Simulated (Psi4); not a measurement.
Geometry relaxation, with input and output: NH$_{3}$ (part 1 of 4)

NH$_{3}$, SMILES N, computed with TPSS/def2-TZVP, RKS (Psi4 1.11).

The geometry comes from this level: PBE0-D4/def2-TZVP.

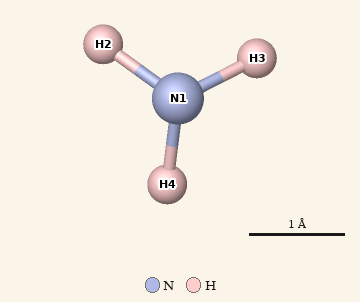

*The input geometry (ball-and-stick view, seen on its broad side; atoms are numbered from 1 in the order of the input).*

Key numbers

```json
{"quantity": "outcome", "value": "converged"}
{"quantity": "total energy", "value": "−56.586546 hartree"}
{"quantity": "basis functions", "value": "49"}
{"quantity": "HOMO", "value": "−6.11 eV"}
{"quantity": "LUMO", "value": "0.44 eV"}
{"quantity": "dipole moment", "value": "1.70 D"}
{"quantity": "hardware", "value": "1 thread of Intel Xeon (Granite Rapids), 12 GiB of memory available, shared host"}
{"quantity": "wall time", "value": "31 s"}
{"quantity": "peak memory", "value": "1.1 GiB"}
```

Input file (input.dat)
```
memory 1600 MB

molecule mol {
  0 1
  N     -0.069910     0.249470     0.110930
  H      0.490470    -0.301820     0.749180
  H     -0.887480    -0.301940    -0.118910
  H      0.466920     0.354280    -0.741200
  symmetry c1
}

set {
  basis                def2-TZVP
  puream               true
  scf_type             pk
  dft_radial_points    99
  dft_spherical_points 590
  g_convergence        gau_tight
  geom_maxiter         50
}

opt("tpss")
```

Launched with:
```bash
psi4 -i input.dat -o output.dat -n 1
```

Output
```
Psi4 1.11 release

gradient() will perform analytic gradient computation.

   => Loading Basis Set <=

    Name: DEF2-TZVP
    Role: ORBITAL
    Keyword: BASIS

         ---------------------------------------------------------
                                   SCF
                              RKS Reference
                        1 Threads,   1525 MiB Core
         ---------------------------------------------------------

  ==> Geometry <==

    Molecular point group: c1
    Full point group: C1

    Geometry (in Angstrom), charge = 0, multiplicity = 1:

       Center              X                  Y                   Z               Mass
    ------------   -----------------  -----------------  -----------------  -----------------
         N           -0.016552279052     0.059066491715     0.026264401591    14.003074004430
         H            0.543827720948    -0.492223508285     0.664514401591     1.007825032230
         H           -0.834122279052    -0.492343508285    -0.203575598409     1.007825032230
         H            0.520277720948     0.163876491715    -0.825865598409     1.007825032230

  Running in c1 symmetry.

  Rotational constants: A =      9.98899  B =      9.98872  C =      6.30654 [cm^-1]
  Rotational constants: A = 299462.26821  B = 299454.39360  C = 189065.44340 [MHz]
  Nuclear repulsion =   11.949539011427511

  Charge       = 0
  Multiplicity = 1
  Electrons    = 10
  Nalpha       = 5
  Nbeta        = 5

  ==> Algorithm <==

  SCF Algorithm Type is PK.
  DIIS enabled.
  MOM disabled.
  Fractional occupation disabled.
  Guess Type is SAD.
  Energy threshold   = 1.00e-08
  Density threshold  = 1.00e-08
  Integral threshold = 1.00e-12

  ==> Primary Basis <==

  Basis Set: DEF2-TZVP
    Blend: DEF2-TZVP
    Number of shells: 23
    Number of basis functions: 49
    Number of Cartesian functions: 54
    Spherical Harmonics?: true
    Max angular momentum: 3

  ==> DFT Potential <==

   => LibXC <=

    Version 7.1.2

   => Composite Functional: TPSS <=

    TPSS Meta-GGA XC Functional

    Deriv               =              1
    GGA                 =           TRUE
    Meta                =           TRUE

    Exchange Hybrid     =          FALSE
    MP2 Hybrid          =          FALSE

   => Exchange Functionals <=

    1.0000   XC_MGGA_X_TPSS

   => Correlation Functionals <=

    1.0000   XC_MGGA_C_TPSS

   => LibXC Density Thresholds  <==

    XC_MGGA_C_TPSS:  1.00E-15
    XC_MGGA_X_TPSS:  1.00E-15

   => Molecular Quadrature <=

    Radial Scheme          =       TREUTLER
    Pruning Scheme         =           NONE
    Nuclear Scheme         =       TREUTLER

    Blocking Scheme        =         OCTREE
    BS radius alpha        =              1
    Pruning alpha          =              1
    Radial Points          =             99
    Spherical Points       =            590
    Total Points           =         225811
    Total Blocks           =           1671
    Max Points             =            256
    Max Functions          =             49
    Weights Tolerance      =       1.00E-15

  ==> Integral Setup <==

  Using in-core PK algorithm.
   Calculation information:
      Number of atoms:                   4
      Number of AO shells:              23
      Number of primitives:             38
      Number of atomic orbitals:        54
      Number of basis functions:        49

      Integral cutoff                 1.00e-12
      Number of threads:                 1

  Performing in-core PK
  Using 1501850 doubles for integral storage.
  We computed 38226 shell quartets total.
  Whereas there are 38226 unique shell quartets.

  ==> DiskJK: Disk-Based J/K Matrices <==

    J tasked:                  Yes
    K tasked:                   No
    wK tasked:                  No
    Memory [MiB]:              359
    Schwarz Cutoff:          1E-12

  Cached 100.0% of DFT collocation blocks in 0.767 [GiB].

  Minimum eigenvalue in the overlap matrix is 4.9560245268E-03.
  Reciprocal condition number of the overlap matrix is 8.2310607933E-04.
    Using symmetric orthogonalization.

  ==> Pre-Iterations <==

  SCF Guess: Superposition of Atomic Densities via on-the-fly atomic UHF (no occupation information).

   -------------------------
    Irrep   Nso     Nmo
   -------------------------
     A         49      49
   -------------------------
    Total      49      49
   -------------------------

  ==> Iterations <==

                        Total Energy        Delta E     RMS |[F,P]|

   @RKS iter SAD:   -56.19255532897898   -5.61926e+01   0.00000e+00
   @RKS iter   1:   -56.27594535238863   -8.33900e-02   1.81099e-02 DIIS/ADIIS
   @RKS iter   2:   -55.60976033234429    6.66185e-01   2.71515e-02 DIIS/ADIIS
   @RKS iter   3:   -56.58574790277619   -9.75988e-01   7.96286e-04 DIIS/ADIIS
   @RKS iter   4:   -56.58638157700851   -6.33674e-04   2.04173e-04 DIIS/ADIIS
   @RKS iter   5:   -56.58642183109165   -4.02541e-05   5.35251e-05 DIIS
   @RKS iter   6:   -56.58642470428411   -2.87319e-06   3.86765e-06 DIIS
   @RKS iter   7:   -56.58642471829616   -1.40120e-08   1.97155e-07 DIIS
   @RKS iter   8:   -56.58642471833772   -4.15668e-11   1.00592e-08 DIIS
   @RKS iter   9:   -56.58642471833786   -1.35003e-13   7.02601e-10 DIIS
  Energy and wave function converged.

  ==> Post-Iterations <==

   Electrons on quadrature grid:
      Ntotal   =    9.9999999579 ; deviation = -4.214e-08

    Orbital Energies [Eh]
    ---------------------

    Doubly Occupied:

       1A    -14.075742     2A     -0.792722     3A     -0.418340
       4A     -0.418336     5A     -0.222973

    Virtual:

       6A      0.017512     7A      0.098793     8A      0.098793
       9A      0.284024    10A      0.284028    11A      0.337533
      12A      0.428453    13A      0.483710    14A      0.499824
      15A      0.499825    16A      0.877899    17A      0.877903
      18A      1.119705    19A      1.221340    20A      1.221342
      21A      1.581857    22A      1.702880    23A      1.702885
      24A      1.769729    25A      1.938241    26A      2.001744
      27A      2.001746    28A      2.280862    29A      2.333797
      30A      2.333801    31A      2.396113    32A      2.462539
      33A      2.462546    34A      2.999252    35A      3.225420
      36A      3.225453    37A      4.056899    38A      4.282678
      39A      4.282684    40A      4.435014    41A      4.565926
      42A      4.565931    43A      4.573719    44A      4.838101
      45A      4.838105    46A      5.451305    47A      5.451342
      48A      5.823242    49A     31.435924

    Final Occupation by Irrep:
              A
    DOCC [     5 ]
    NA   [     5 ]
    NB   [     5 ]

  @RKS Final Energy:   -56.58642471833786

   => Energetics <=

    Nuclear Repulsion Energy =             11.9495390114275111
    One-Electron Energy =                 -99.7008732464915965
    Two-Electron Energy =                  39.2075116496726963
    DFT Exchange-Correlation Energy =      -8.0426021329464632
    Empirical Dispersion Energy =           0.0000000000000000
    VV10 Nonlocal Energy =                  0.0000000000000000
    Total Energy =                        -56.5864247183378595

Computation Completed

Properties will be evaluated at   0.000000,   0.000000,   0.000000 [a0]

Properties computed using the SCF density matrix

 Multipole Moments:

 ------------------------------------------------------------------------------------
     Multipole            Electronic (a.u.)      Nuclear  (a.u.)        Total (a.u.)
 ------------------------------------------------------------------------------------

 L = 1.  Multiply by 2.5417464519 to convert [e a0] to [Debye]
 Dipole X            :         -0.0532594            0.2156503            0.1623909
 Dipole Y            :          0.1900350           -0.7695439           -0.5795089
 Dipole Z            :          0.0845016           -0.3421840           -0.2576824
 Magnitude           :                                                    0.6546767

 ------------------------------------------------------------------------------------

	total time  =          6 seconds =       0.10 minutes

         ------------------------------------------------------------
                                   SCF GRAD
         ------------------------------------------------------------

  ==> Geometry <==

    Molecular point group: c1
    Full point group: C1

    Geometry (in Angstrom), charge = 0, multiplicity = 1:

       Center              X                  Y                   Z               Mass
    ------------   -----------------  -----------------  -----------------  -----------------
         N           -0.016552279052     0.059066491715     0.026264401591    14.003074004430
         H            0.543827720948    -0.492223508285     0.664514401591     1.007825032230
         H           -0.834122279052    -0.492343508285    -0.203575598409     1.007825032230
         H            0.520277720948     0.163876491715    -0.825865598409     1.007825032230

  Nuclear repulsion =   11.949539011427511

  ==> Basis Set <==

  Basis Set: DEF2-TZVP
    Blend: DEF2-TZVP
    Number of shells: 23
    Number of basis functions: 49
    Number of Cartesian functions: 54
    Spherical Harmonics?: true
    Max angular momentum: 3

  ==> DirectJKGrad: Integral-Direct SCF Gradients <==

    Gradient:                    1
    J tasked:                  Yes
    K tasked:                   No
    wK tasked:                  No
    Integrals threads:           1
    Schwarz Cutoff:          1E-12

   => Molecular Quadrature <=

    Radial Scheme          =       TREUTLER
    Pruning Scheme         =           NONE
    Nuclear Scheme         =       TREUTLER

    Blocking Scheme        =         OCTREE
    BS radius alpha        =              1
    Pruning alpha          =              1
    Radial Points          =             99
    Spherical Points       =            590
    Total Points           =         225811
    Total Blocks           =           1671
    Max Points             =            256
    Max Functions          =             49
    Weights Tolerance      =       1.00E-15

  -Total Gradient:
     Atom            X                  Y                   Z
    ------   -----------------  -----------------  -----------------
       1        0.001684501056    -0.006022202277    -0.002681087342
       2       -0.002983867299     0.003141920909    -0.003187423699
       3        0.004165490409     0.003144782977     0.001316976194
       4       -0.002866214763    -0.000264447194     0.004551080155

	total time  =          2 seconds =       0.03 minutes

    			-----------------------------------------

    			 OPTKING 3.0: for geometry optimizations

    			        with contributions from

    			-----------------------------------------

	                            ===> Fragment 1 <==

	 Z (Atomic Numbers)          Masses                          Geom
	       7.000000            14.003074         -0.03127927  0.11161949  0.04963253
	       1.000000             1.007825          1.02768545 -0.93016762  1.25575023
	       1.000000             1.007825         -1.57626266 -0.93039439 -0.38470213
	       1.000000             1.007825          0.98318240  0.30968169 -1.56065980

	 - Coordinate -           - BOHR/RAD -       - ANG/DEG -
	 R(1,2)           =         1.913491           1.012576
	 R(1,3)           =         1.913482           1.012571
	 R(1,4)           =         1.913479           1.012570
	 B(2,1,3)         =         1.868612         107.063607
	 B(2,1,4)         =         1.868578         107.061613
	 B(3,1,4)         =         1.868591         107.062391
	 O(2,1,3,4)       =         1.054518          60.419412
	 O(3,1,2,4)       =        -1.054510         -60.418991
	 O(4,1,2,3)       =         1.054529          60.420069

	        --- Internal Coordinate Step in ANG or DEG, aJ/ANG or AJ/DEG ---
	-------------------------------------------------------------------------------
	           Coordinate      Previous         Force          Change          New
	           ----------      --------        ------          ------        ------
	               R(1,2)       1.01258        0.04425        0.00624       1.01881
	               R(1,3)       1.01257        0.04428        0.00624       1.01881
	               R(1,4)       1.01257        0.04430        0.00624       1.01881
	             B(2,1,3)     107.06361       -0.00001       -0.06912     106.99449
	             B(2,1,4)     107.06161       -0.00001       -0.06731     106.99430
	             B(3,1,4)     107.06239       -0.00001       -0.06801     106.99438
	           O(2,1,3,4)      60.41941        0.00001        0.15205      60.57146
	           O(3,1,2,4)     -60.41899       -0.00001       -0.15243     -60.57142
	           O(4,1,2,3)      60.42007        0.00001        0.15145      60.57152
	-------------------------------------------------------------------------------

	                                 ==> Convergence Check <==

	Measures of convergence in internal coordinates in au.

	Criteria marked as inactive (o), active & met (*), and active & unmet ( ).

	----------------------------------------------------------------------------------------------~
	   Step    Total Energy     Delta E     Max Force     RMS Force      Max Disp      RMS Disp   ~
	----------------------------------------------------------------------------------------------~
	  Convergence Criteria              o    1.50e-05 *    1.00e-05 *    6.00e-05 *    4.00e-05 *~
	----------------------------------------------------------------------------------------------~
	     1     -56.58642472   -5.66e+01 o    5.38e-03      3.11e-03      1.18e-02      7.01e-03    ~
	----------------------------------------------------------------------------------------------

Next Geometry in Ang
	Fragment 1 (Ang)

	    N  -0.0171728952   0.0612955080   0.0272543773
	    H   0.5467003990  -0.4942196188   0.6686832189
	    H  -0.8391216856  -0.4943404106  -0.2043691074
	    H   0.5230250657   0.1656404883  -0.8302308824

    Structure for next step:
    Molecular point group: c1
    Full point group: C1

    Geometry (in Angstrom), charge = 0, multiplicity = 1:

    N           -0.016699219579     0.059594245962     0.026498793719
    H            0.547174074669    -0.495920880853     0.667927635315
    H           -0.838648009978    -0.496041672637    -0.205124690918
    H            0.523498741309     0.163939226263    -0.830986465952

gradient() will perform analytic gradient computation.

  ==> Geometry <==

    Molecular point group: c1
    Full point group: C1

    Geometry (in Angstrom), charge = 0, multiplicity = 1:

       Center              X                  Y                   Z               Mass
    ------------   -----------------  -----------------  -----------------  -----------------
         N           -0.016699219579     0.059594245962     0.026498793719    14.003074004430
         H            0.547174074669    -0.495920880853     0.667927635315     1.007825032230
         H           -0.838648009978    -0.496041672637    -0.205124690918     1.007825032230
         H            0.523498741309     0.163939226263    -0.830986465952     1.007825032230

  Running in c1 symmetry.

  Rotational constants: A =      9.86242  B =      9.86240  C =      6.23499 [cm^-1]
  Rotational constants: A = 295667.80934  B = 295667.41957  C = 186920.30852 [MHz]
  Nuclear repulsion =   11.876757657177171

  Charge       = 0
  Multiplicity = 1
  Electrons    = 10
  Nalpha       = 5
  Nbeta        = 5

  ==> Algorithm <==

  SCF Algorithm Type is PK.
  DIIS enabled.
  MOM disabled.
  Fractional occupation disabled.
  Guess Type is READ.
  Energy threshold   = 1.00e-08
  Density threshold  = 1.00e-08
  Integral threshold = 1.00e-12

   => Molecular Quadrature <=

    Radial Scheme          =       TREUTLER
    Pruning Scheme         =           NONE
    Nuclear Scheme         =       TREUTLER

    Blocking Scheme        =         OCTREE
    BS radius alpha        =              1
    Pruning alpha          =              1
    Radial Points          =             99
    Spherical Points       =            590
    Total Points           =         225901
    Total Blocks           =           1677
    Max Points             =            256
    Max Functions          =             49
    Weights Tolerance      =       1.00E-15

   => Loading Basis Set <=

    Name: DEF2-TZVP
    Role: ORBITAL
    Keyword: BASIS

  Reading orbitals from file scr/output.180.npy, no projection.

  ==> DiskJK: Disk-Based J/K Matrices <==

    J tasked:                  Yes
    K tasked:                   No
    wK tasked:                  No
    Memory [MiB]:              358
    Schwarz Cutoff:          1E-12

  Cached 100.0% of DFT collocation blocks in 0.767 [GiB].

  Minimum eigenvalue in the overlap matrix is 5.0449748296E-03.
  Reciprocal condition number of the overlap matrix is 8.4110903959E-04.
    Using symmetric orthogonalization.

  ==> Pre-Iterations <==

  SCF Guess: Orbitals guess was supplied from a previous computation.

   -------------------------------------------------------
    Irrep   Nso     Nmo     Nalpha   Nbeta   Ndocc  Nsocc
   -------------------------------------------------------
     A         49      49       5       5       5       0
   -------------------------------------------------------
    Total      49      49       5       5       5       0
   -------------------------------------------------------

  ==> Iterations <==
```
